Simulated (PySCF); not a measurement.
# B3LYP/STO-3G run of CHBrF− (SMILES F[CH-]Br)

What is the vertical singlet–triplet gap of CHBrF− at B3LYP/STO-3G? Input form: a Python script.

The results are computed with PySCF 2.14.0.

6 further runs of the same task are left out: 6 set aside as unsound or not needed.

**1. Starting point**

CHBrF− has 4 atoms, charge -1, and is taken as a singlet. As SMILES, `F[CH-]Br`. Geometry: relaxed at GFN2-xTB.

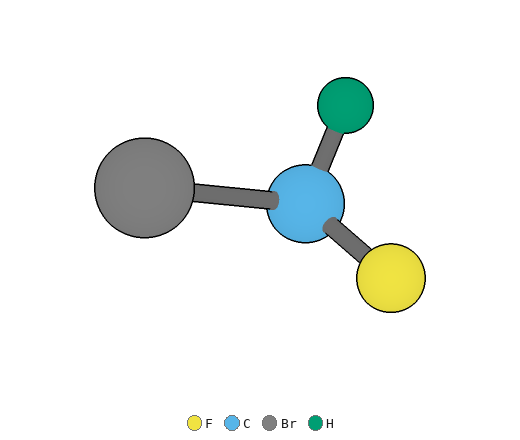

Viewed from a chosen angle; fluorine yellow, carbon blue, bromine grey, hydrogen teal.

**2. The energy at B3LYP/STO-3G**

The input, job.py:

```python
from pyscf import gto, dft

mol = gto.M(
    atom=[
    ('F', (-0.295210, -1.007570, 0.862400)),
    ('C', (0.332130, -0.350030, -0.242080)),
    ('Br', (-1.077140, 1.006110, -0.900600)),
    ('H', (1.040210, 0.351480, 0.280280)),
],
    charge=-1,
    spin=0,
    verbose=3,
    basis='sto-3g',
    max_memory=1860,
)

ks = dft.RKS(mol, xc='b3lyp')
ks.conv_tol = 1e-10
ks.grids.level = 5
ks.kernel()
if not ks.converged:
    ks = ks.newton().run(ks.mo_coeff, ks.mo_occ)

etot = ks.e_tot
print('Final energy', etot)
```

Run with:

```
OMP_NUM_THREADS=1 python job.py
```

Log:

```text
converged SCF energy = -2682.41622355667
Final energy -2682.416223556673
```

Run time: 3.9 s. Hardware: 1 thread of Arm Neoverse V1, shared host; peak memory 0.24 GiB.

**3. The triplet, same level**

The input, run.py:

```python
from pyscf import gto, dft

system = gto.M(
    atom='''
F     -0.557866    -1.904031     1.629700
C      0.627635    -0.661461    -0.457465
Br    -2.035500     1.901272    -1.701887
H      1.965712     0.664201     0.529652
''',
    verbose=3,
    max_memory=1860,
    spin=2,
    basis='sto-3g',
    charge=-1,
    unit='bohr',
)

ks = dft.UKS(system, xc='b3lyp')
ks.grids.level = 5
ks.conv_tol = 1e-10
ks.kernel()
if not ks.converged:
    ks = ks.newton().run(ks.mo_coeff, ks.mo_occ)

e_tot = ks.e_tot
print('E = %.10f Eh' % e_tot)
```

Run with:

```
OMP_NUM_THREADS=1 python run.py
```

Log:

```text
WARN: HOMO -0.106045554513027 >= LUMO -0.295266903606898

WARN: HOMO 0.390087816947894 >= LUMO 0.305436993076403

WARN: HOMO 0.404205457700411 >= LUMO 0.335529747041777

WARN: HOMO 0.390294219235116 >= LUMO 0.331477086206402

WARN: HOMO 0.389521153634365 >= LUMO 0.332481646690069

WARN: HOMO 0.389584835645041 >= LUMO 0.333143877431374

WARN: HOMO 0.389416361473931 >= LUMO 0.332880000816093

WARN: HOMO 0.389421529836331 >= LUMO 0.332917256114635

WARN: HOMO 0.389420444293619 >= LUMO 0.332919863182517

WARN: HOMO 0.389420861287454 >= LUMO 0.332919919086002

WARN: HOMO 0.389420737249622 >= LUMO 0.332919840032003

converged SCF energy = -2682.27436419608  <S^2> = 2.0024431  2S+1 = 3.0016283
E = -2682.2743641961 Eh
```

It took 6.9 s on 1 thread of Arm Neoverse V1, shared host; peak memory 0.25 GiB.

**4. Results**

At B3LYP/STO-3G:

```
                                                      quantity           value
                                         singlet: total energy  -2682.41622 Eh
                                          singlet: HOMO energy         6.68 eV
                                          singlet: LUMO energy        13.02 eV
singlet: HOMO–LUMO gap (to an unbound level, set by the basis)         6.33 eV
                                         triplet: total energy  -2682.27436 Eh
                   triplet: HOMO energy (highest over α and β)        10.60 eV
                                                 triplet: ⟨S²⟩           2.002
              vertical energy of the triplet above the singlet        3.860 eV
```

**Reading.** At this shape the triplet lies 3.86 eV (372 kJ/mol) above the singlet. For an anion a state so high probably lies above electron detachment. In a minimal basis such a difference can be off by several eV, whatever the method. Mulliken charges (singlet) run from -0.42 on Br3 to -0.09 on H4; they depend strongly on the basis. The HOMO (singlet) lies at positive energy, 6.68 eV; only total energies tell whether the electron is bound. The HOMO (triplet) lies at positive energy, 10.60 eV; only total energies tell whether the electron is bound.
